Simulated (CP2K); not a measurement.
# UPBE/DZVP-MOLOPT-SR-GTH (core potential) run of CH4ClGe (SMILES [CH3][GeH][Cl])

Aim: the energy change on altering one bond length of CH4ClGe at UPBE/DZVP-MOLOPT-SR-GTH (core potential), from 2 runs. 

The calculation is run with CP2K 2026.2.

### 1 The system as given

CH4ClGe: 7 atoms, total charge 0, spin state doublet. SMILES: `[CH3][GeH][Cl]`. The coordinates come from a PBE0-D4/def2-TZVP relaxation.

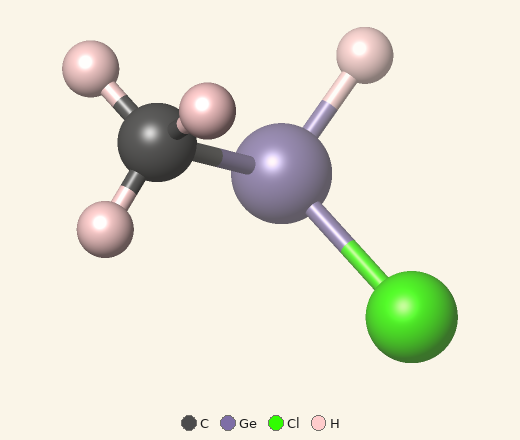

The structure, seen from a chosen angle (carbon dark grey, germanium purple, chlorine green, hydrogen pink).

### 2 The energy at UPBE/DZVP-MOLOPT-SR-GTH (core potential)

Contents of gas.inp:

```
&GLOBAL
 PROJECT_NAME gas
 RUN_TYPE ENERGY
 PRINT_LEVEL MEDIUM
&END GLOBAL

&FORCE_EVAL
 METHOD QUICKSTEP
 &DFT
  BASIS_SET_FILE_NAME BASIS_MOLOPT
  POTENTIAL_FILE_NAME GTH_POTENTIALS
  MULTIPLICITY 2
  UKS T
  &QS
   METHOD GPW
   EPS_DEFAULT 1.0E-10
  &END QS
  &MGRID
   CUTOFF 400
   REL_CUTOFF 50
   NGRIDS 4
  &END MGRID
  &POISSON
   PERIODIC NONE
   POISSON_SOLVER MULTIPOLE
  &END POISSON
  &SCF
   SCF_GUESS ATOMIC
   EPS_SCF 1.0E-06
   MAX_SCF 40
   &OT
    MINIMIZER CG
    PRECONDITIONER FULL_SINGLE_INVERSE
   &END OT
   &OUTER_SCF
    EPS_SCF 1.0E-06
    MAX_SCF 10
   &END OUTER_SCF
  &END SCF
  &XC
   &XC_FUNCTIONAL PBE
   &END XC_FUNCTIONAL
  &END XC
  &PRINT
   &MOMENTS
    PERIODIC F
    REFERENCE COM
    MAX_MOMENT 1
   &END MOMENTS
   &MO_CUBES
    NLUMO 1
    NHOMO -1
    WRITE_CUBE F
   &END MO_CUBES
   &HIRSHFELD OFF
   &END HIRSHFELD
  &END PRINT
 &END DFT
 &SUBSYS
  &CELL
   ABC 10.7 9.7 10.2
   PERIODIC NONE
  &END CELL
  &COORD
   C      4.409300     5.312000     4.532450
   Ge     5.847800     3.988100     4.611250
   Cl     6.159400     3.511900     6.703850
   H      4.709000     6.188100     5.111650
   H      3.496200     4.895000     4.955150
   H      4.232500     5.603000     3.496150
   H      7.203800     4.549100     4.104250
  &END COORD
  &KIND C
   BASIS_SET DZVP-MOLOPT-SR-GTH-q4
   POTENTIAL GTH-PBE-q4
  &END KIND
  &KIND Ge
   BASIS_SET DZVP-MOLOPT-SR-GTH-q4
   POTENTIAL GTH-PBE-q4
  &END KIND
  &KIND Cl
   BASIS_SET DZVP-MOLOPT-SR-GTH-q7
   POTENTIAL GTH-PBE-q7
  &END KIND
  &KIND H
   BASIS_SET DZVP-MOLOPT-SR-GTH-q1
   POTENTIAL GTH-PBE-q1
  &END KIND
 &END SUBSYS
&END FORCE_EVAL
```

Started as:

```bash
$ OMP_NUM_THREADS=1 cp2k.psmp -i gas.inp > gas.out 2>&1
```

The log of the run:

```text
CP2K| version string:                                       CP2K version 2026.2
[...]
 GLOBAL| Method name                                                        CP2K
[...]
 GLOBAL| Run type                                                         ENERGY
[...]
 DFT| Spin unrestricted (spin-polarized) Kohn-Sham calculation               UKS
 DFT| Multiplicity                                                             2
[...]
 DFT| Charge                                                                   0
[...]
 FUNCTIONAL| PBE:
 QS| Method:                                                                 GPW
[...]
 QS| Density cutoff [a.u.]:                                                200.0
[...]
 QS| Relative density cutoff [a.u.]:                                        25.0
[...]
                             - Atoms:                                          7
[...]
                             - Spherical basis functions:                     59
[...]
 Number of electrons:                                                         10
[...]
     1 OT CG       0.80E-01    1.7     0.07882556       -25.6673254838 -2.57E+01
[...]
    24 OT CG       0.27E+00    1.8     0.00000055       -26.9355428944 -1.56E-10
  *** SCF run converged in    24 steps ***
[...]
  Overlap energy of the core charge distribution:               0.00000143558177
  Self energy of the core charge distribution:                -61.04903576031621
  Core Hamiltonian energy:                                     15.92369915186302
  Hartree energy:                                              25.42142226123355
  Exchange-correlation energy:                                 -7.23162998274044
  Total energy:                                               -26.93554289437831
[...]
                     Mulliken Population Analysis
 #  Atom  Element  Kind  Atomic population (alpha,beta) Net charge  Spin moment
       1     C        1         2.237168     2.155821    -0.392990     0.081347
       2     Ge       2         2.187488     1.438359     0.374153     0.749130
       3     Cl       3         3.693609     3.609739    -0.303348     0.083870
       4     H        4         0.465471     0.448018     0.086510     0.017453
       5     H        4         0.455985     0.458839     0.085176    -0.002853
       6     H        4         0.458291     0.461271     0.080438    -0.002980
       7     H        4         0.501986     0.427953     0.070061     0.074033
 # Total charge and spin       10.000000     9.000000     0.000000     1.000000
[...]
  Dipole moment [Debye]
    X= -0.7310711E+00 Y=  0.1082729E+01 Z= -0.2105199E+01  Total=      2.4776257
[...]
 HOMO - LUMO gap [eV] :    3.459591
 ENERGY| Total FORCE_EVAL ( QS ) energy [hartree]            -26.935542894378312
[...]
```

Wall time 70 s (1 thread of Arm Neoverse V2, shared host); peak memory 1 GiB.

### 3 The distorted shape

Contents of molecule.xyz:

```xyz
7

C     -0.596100     0.500966    -0.325321
Ge     0.842400    -0.822934    -0.246521
Cl     1.154000    -1.299134     1.846079
H     -0.296400     1.377066     0.253879
H     -1.646200     0.021400     0.160800
H     -0.772900     0.791966    -1.361621
H      2.198400    -0.261934    -0.753521
```

Contents of calc.inp:

```
&GLOBAL
 PROJECT calc
 RUN_TYPE ENERGY
 PRINT_LEVEL MEDIUM
&END GLOBAL
&FORCE_EVAL
 METHOD QUICKSTEP
 &DFT
  BASIS_SET_FILE_NAME BASIS_MOLOPT
  POTENTIAL_FILE_NAME GTH_POTENTIALS
  MULTIPLICITY 2
  UKS T
  &QS
   METHOD GPW
   EPS_DEFAULT 1.0E-10
  &END QS
  # real-space grids
  &MGRID
   CUTOFF 400
   REL_CUTOFF 50
   NGRIDS 4
  &END MGRID
  # cluster boundary conditions
  &POISSON
   PERIODIC NONE
   POISSON_SOLVER MULTIPOLE
  &END POISSON
  &SCF
   SCF_GUESS ATOMIC
   EPS_SCF 1.0E-06
   MAX_SCF 50
   &OT
    MINIMIZER CG
    PRECONDITIONER FULL_ALL
   &END OT
   &OUTER_SCF
    EPS_SCF 1.0E-06
    MAX_SCF 5
   &END OUTER_SCF
  &END SCF
  # functional
  &XC
   &XC_FUNCTIONAL PBE
   &END XC_FUNCTIONAL
  &END XC
  &PRINT
   &MOMENTS
    PERIODIC F
    REFERENCE COM
    MAX_MOMENT 1
   &END MOMENTS
   &MO_CUBES
    NLUMO 3
    NHOMO -1
    WRITE_CUBE F
   &END MO_CUBES
   &HIRSHFELD OFF
   &END HIRSHFELD
  &END PRINT
 &END DFT
 # structure
 &SUBSYS
  &CELL
   ABC 10.8 9.7 10.2
   PERIODIC NONE
  &END CELL
  &TOPOLOGY
   COORD_FILE_NAME molecule.xyz
   COORD_FILE_FORMAT XYZ
   &CENTER_COORDINATES
   &END CENTER_COORDINATES
  &END TOPOLOGY
  &KIND C
   BASIS_SET DZVP-MOLOPT-SR-GTH-q4
   POTENTIAL GTH-PBE-q4
  &END KIND
  &KIND Ge
   BASIS_SET DZVP-MOLOPT-SR-GTH-q4
   POTENTIAL GTH-PBE-q4
  &END KIND
  &KIND Cl
   BASIS_SET DZVP-MOLOPT-SR-GTH-q7
   POTENTIAL GTH-PBE-q7
  &END KIND
  &KIND H
   BASIS_SET DZVP-MOLOPT-SR-GTH-q1
   POTENTIAL GTH-PBE-q1
  &END KIND
 &END SUBSYS
&END FORCE_EVAL
```

Started as:

```bash
$ OMP_NUM_THREADS=1 cp2k.psmp -i calc.inp -o calc.out
```

The log of the run:

```text
CP2K| version string:                                       CP2K version 2026.2
[...]
 GLOBAL| Method name                                                        CP2K
[...]
 GLOBAL| Run type                                                         ENERGY
[...]
 DFT| Spin unrestricted (spin-polarized) Kohn-Sham calculation               UKS
 DFT| Multiplicity                                                             2
[...]
 DFT| Charge                                                                   0
[...]
 FUNCTIONAL| PBE:
 QS| Method:                                                                 GPW
[...]
 QS| Density cutoff [a.u.]:                                                200.0
[...]
 QS| Relative density cutoff [a.u.]:                                        25.0
[...]
                             - Atoms:                                          7
[...]
                             - Spherical basis functions:                     59
[...]
 Number of electrons:                                                         10
[...]
     1 OT CG       0.15E+00    1.6     0.08840446       -25.6326156417 -2.56E+01
[...]
    21 OT CG       0.21E+00    1.9     0.00000080       -26.9238296394 -2.20E-10
  *** SCF run converged in    21 steps ***
[...]
  Overlap energy of the core charge distribution:               0.00000111850784
  Self energy of the core charge distribution:                -61.04903576031621
  Core Hamiltonian energy:                                     15.79347186934899
  Hartree energy:                                              25.51849444305750
  Exchange-correlation energy:                                 -7.18676130995438
  Total energy:                                               -26.92382963935626
[...]
                     Mulliken Population Analysis
 #  Atom  Element  Kind  Atomic population (alpha,beta) Net charge  Spin moment
       1     C        1         2.254282     2.173225    -0.427507     0.081057
       2     Ge       2         2.192200     1.443299     0.364500     0.748901
       3     Cl       3         3.693641     3.610153    -0.303795     0.083488
       4     H        4         0.467210     0.449567     0.083223     0.017643
       5     H        4         0.430067     0.433051     0.136882    -0.002984
       6     H        4         0.459898     0.462919     0.077183    -0.003021
       7     H        4         0.502701     0.427785     0.069514     0.074916
 # Total charge and spin       10.000000     9.000000     0.000000     1.000000
[...]
  Dipole moment [Debye]
    X= -0.7674454E+00 Y=  0.1068140E+01 Z= -0.2091208E+01  Total=      2.4704346
[...]
 HOMO - LUMO gap [eV] :    3.463539
 ENERGY| Total FORCE_EVAL ( QS ) energy [hartree]            -26.923829639356260
[...]
```

Wall time 62 s (1 thread of Arm Neoverse V2, shared host); peak memory 1 GiB.

### 4 What came out

Level: UPBE/DZVP-MOLOPT-SR-GTH (core potential).

| quantity | value |
| --- | --- |
| first shape: total energy | -26.93554 Eh |
| first shape: dipole moment | 2.48 D |
| first shape: HOMO energy (highest over α and β) | -5.00 eV |
| first shape: LUMO energy (lowest over α and β) | -3.43 eV |
| first shape: ⟨S²⟩ | 0.752 |
| distorted shape: total energy | -26.92383 Eh |
| distorted shape: dipole moment | 2.47 D |
| distorted shape: HOMO energy (highest over α and β) | -4.99 eV |
| distorted shape: LUMO energy (lowest over α and β) | -3.42 eV |
| distorted shape: ⟨S²⟩ | 0.752 |
| energy change with the C1–H5 bond stretched from 1.089 to 1.253 Å | 0.319 eV |

What this shows: With the C1–H5 bond stretched from 1.089 to 1.253 Å the energy rises by 0.32 eV (7.4 kcal/mol). The first shape isn't relaxed at this level, so the change isn't measured from a minimum.
